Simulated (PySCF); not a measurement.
## Electronic structure of Al3H2O6 (SMILES [O][Al]1[O][Al]([OH])[O][Al]([OH])[O]1) (doublet) in real space

```xyz
11

O     0.0423   -1.1300    1.4269
Al    0.9900    0.2920    1.2841
O     2.0871    0.8163    2.4559
O     0.7404    1.1584   -0.1606
Al   -0.3189    0.7447   -1.4278
O    -0.4574    1.6917   -2.8189
O    -1.2100   -0.6971   -1.1644
Al   -1.0583   -1.6502    0.2377
O    -1.9968   -3.1052    0.4456
H     2.2619    0.3539    3.2766
H    -1.0472    1.4965   -3.5480
```

Geometry: PBE0-D3(BJ)/def2-SVP.

All numbers below come from UKS B3LYP, IGLO-III on Al O, pcH-1 on H, non-relativistic, mean-field spin-orbit, GIAO in PySCF.

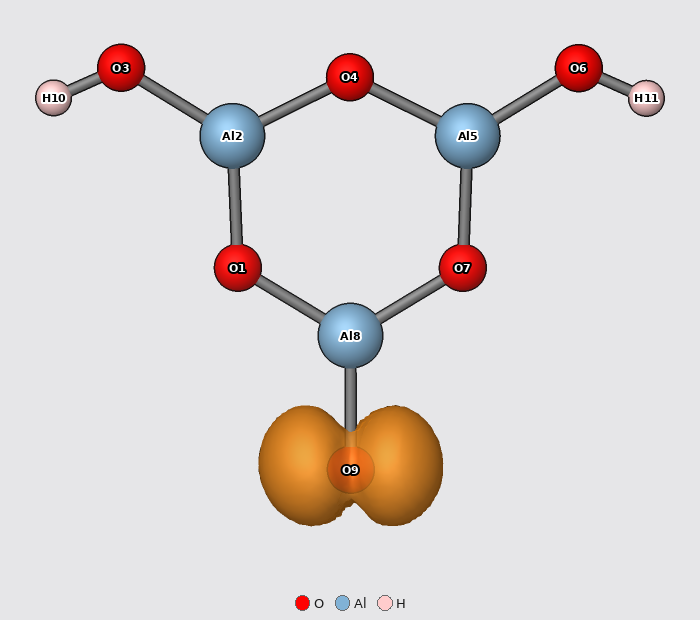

Figure 1. Isosurfaces of the spin density (α minus β) at +0.05 (orange) and −0.05 e/Å³ (purple), seen across its widest extent.

> Where is the unpaired spin?

The unpaired spin (1 electron) lies mostly on O9 (about 0.9), in electrons by Hirshfeld's partition. Only one sign reaches the isovalue.

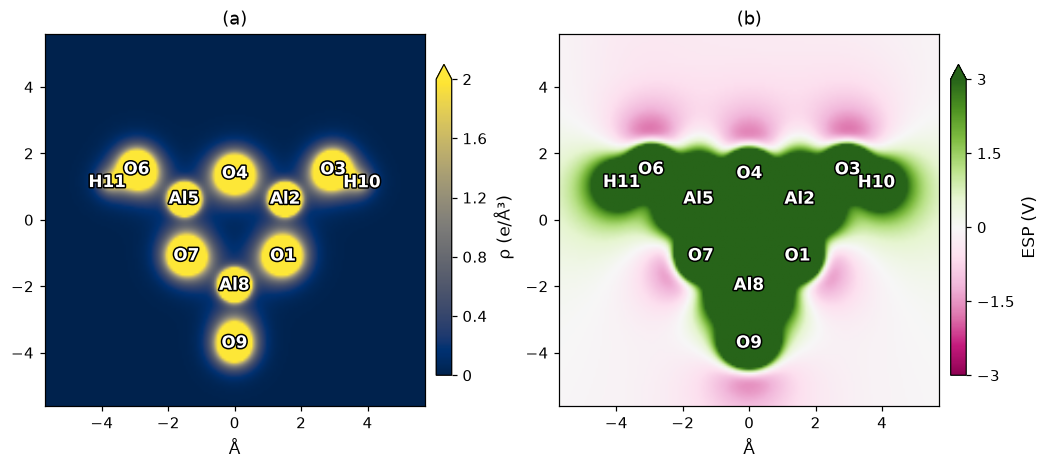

Figure 2. (a) electron density; (b) electrostatic potential on the molecular plane.

> Describe what can be read from this map.

Atoms in the plane: O, Al and H.
Al–O (1.69 Å): the density is about 0.9 e/Å³ at the midpoint.
O–H (0.96 Å): the density is about 3.8 e/Å³ at the midpoint.
Al–O (1.74 Å): ρ is about 0.86 e/Å³ halfway.
In this plane, outside the dense part of the molecule, the potential is most negative (−1.8 V) near O3 and O6.

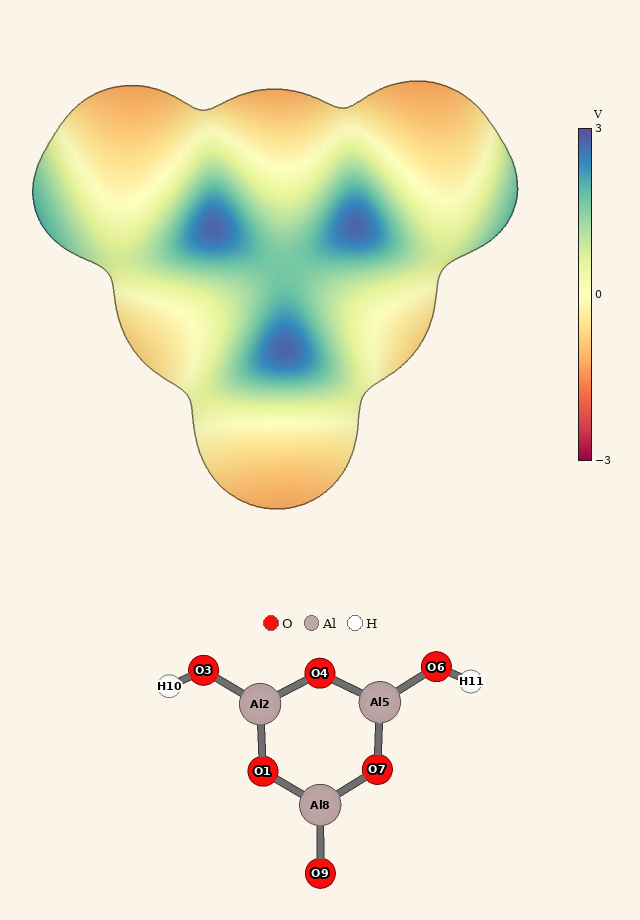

Figure 3. The molecular electrostatic potential painted on the density surface at 0.001 e/bohr³, seen across its widest extent; red is negative and blue positive. The bare structure is drawn below in the same view.

> Which sites attract a positive test charge, and which a negative one?

A positive charge is drawn to the negative regions and a negative charge to the positive ones. The most negative region (about −1.2 V, or −28 kcal/mol for a unit charge) lies over O3, O6 and O9, the most positive (about +2.7 V, or +62 kcal/mol for a unit charge) over Al2, Al5 and Al8.

Cost: the PySCF run behind this (11 atoms in its input) took 2.8 min of wall time on one thread of Arm Neoverse V1, with a peak memory of 1.4 GiB. The host was shared, so the time is rough.
